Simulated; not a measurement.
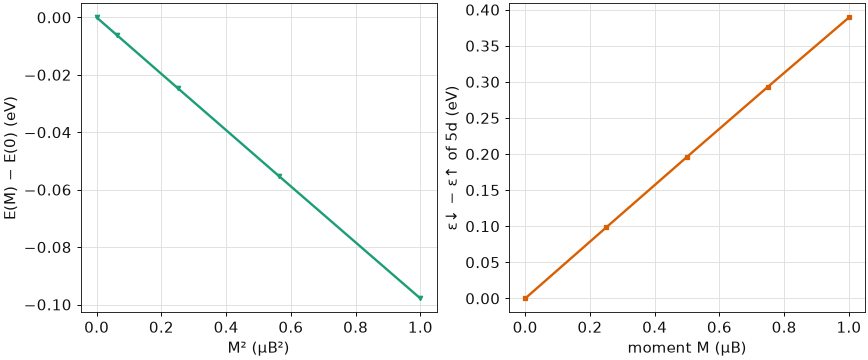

For La in [Xe] 5d1 6s2, the spin moment of the 5d shell is fixed at a series of values. Computed with the in-house radial solver: scalar-relativistic Kohn-Sham, BLYP, spin-polarised, spherical densities, finite nucleus. The plot shows the energy and the exchange splitting.

**Describe both curves.**

The energy falls with the moment, to −0.0979 eV at M = 1 μB, the largest moment run; with one electron or hole in the shell the exact energy would hardly depend on M, so most of the fall is the functional's fractional-spin error. A fit E = −I M²/4 gives an exchange integral I of about 0.39 eV, and the exchange splitting grows nearly in proportion to M, to 0.389 eV (0.39 eV per μB).

Timing: 5 timed runs behind this took 0.28 s of wall time each, on one thread (processor not recorded).
